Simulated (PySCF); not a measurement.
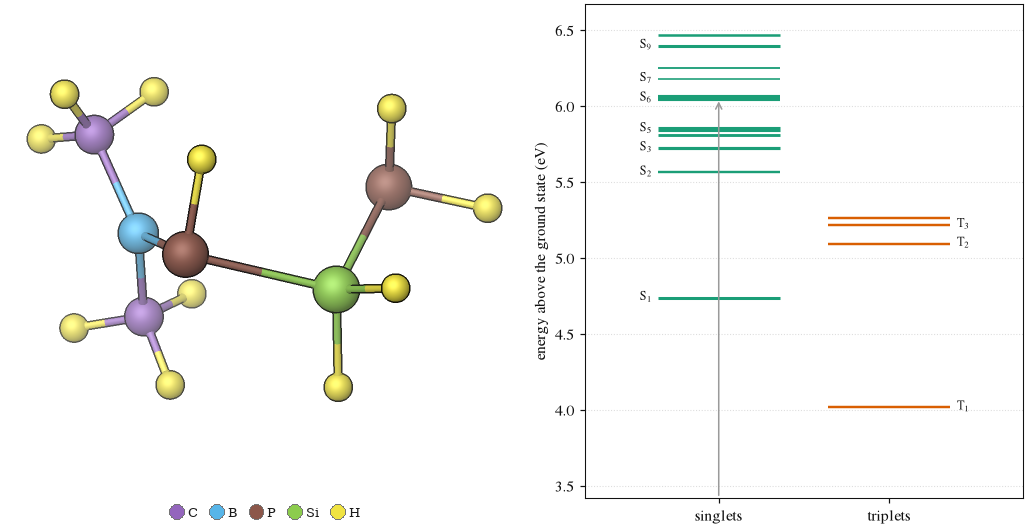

State diagram of C₂H₁₁BP₂Si, SMILES CB(C)P[SiH2]P. Vertical TDDFT excitations, PBE0/aug-cc-pVDZ, PySCF, at a PBE0-D3(BJ)/def2-SVP geometry (no frequency check), gas phase. Triplets in the Tamm-Dancoff approximation; only the lowest 10 singlets and 4 triplets were computed. Thicker singlet lines are brighter; the arrow marks the brightest. S0, at zero, lies below the range drawn.

**What are the energy, strength and character of the state that the arrow marks?**

S6 at 6.05 eV (205 nm), f = 0.085, mainly HOMO → LUMO+3 (68 %).

**What is the vertical gap between S1 and T1?**

0.72 eV: S1 at 4.74 eV, T1 at 4.02 eV.

**How many of the triplet levels drawn lie below S1?**

1 of 4 (T1 4.02 eV, T2 5.10 eV, T3 5.22 eV, T4 5.26 eV; S1 4.74 eV).

Caveats: one conformer of a flexible molecule; core orbitals are frozen in the response.

Timing: the TDDFT PBE0/aug-cc-pVDZ run behind this (17 atoms in its input) needed 41 s on one thread of Arm Neoverse V2, with a peak memory of 0.91 GiB. The host was shared, so the time is rough.
